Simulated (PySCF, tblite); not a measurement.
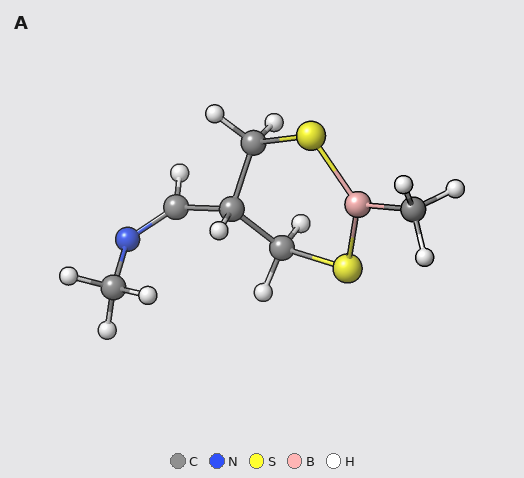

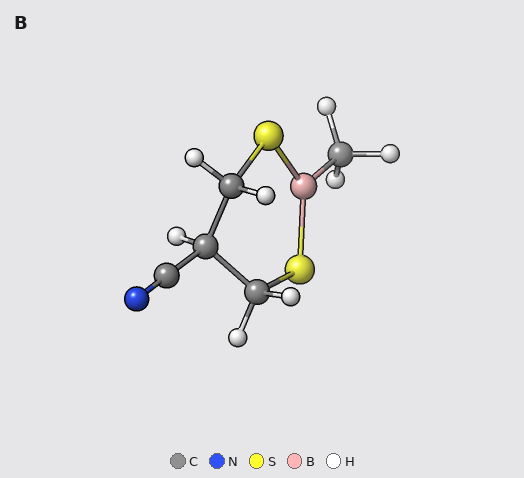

Two related species, optimised with GFN2-xTB; properties computed with PySCF 2.14.0. Both: charge 0, singlet.

**Identify both.**

A is C6H12BNS2 (C/N=C\C1CSB(C)SC1), B is C5H8BNS2 (CB1SCC(C#N)CS1).

Compare them. With PBE0/pcSseg-1: dipole moment (D), HOMO–LUMO gap (eV), HOMO energy (Kohn–Sham orbital) (eV), shielding of B (ppm), Hirshfeld charge of B (e), IAO charge of B (e). With GFN2-xTB: mean B–C length (Å), mean B–S length (Å).

```
                            quantity      A      B
                   dipole moment (D)   0.68   2.01
                  HOMO–LUMO gap (eV)   6.55   6.66
HOMO energy (Kohn–Sham orbital) (eV)  −7.00  −7.40
                shielding of B (ppm)   40.3   40.4
           Hirshfeld charge of B (e)   0.08   0.08
                 IAO charge of B (e)  −0.09  −0.09
                 mean B–C length (Å)  1.584  1.583
                 mean B–S length (Å)  1.790  1.791
```

Each is one conformer, and GFN2-xTB frequency runs at these geometries show minima.

The geometry is semi-empirical. Around B such bond lengths and angles can be off by a tenth of an ångström or more and by several degrees, and values that hang on the shape move with them.

Wall time of the runs with 17 to 22 atoms in the input: PBE0/pcSseg-1 NMR shielding in PySCF (2 runs), 70 s to 2.2 min each. They ran on one thread of Arm Neoverse N1. The times give a sense of scale. The hosts were shared, so the times are rough.
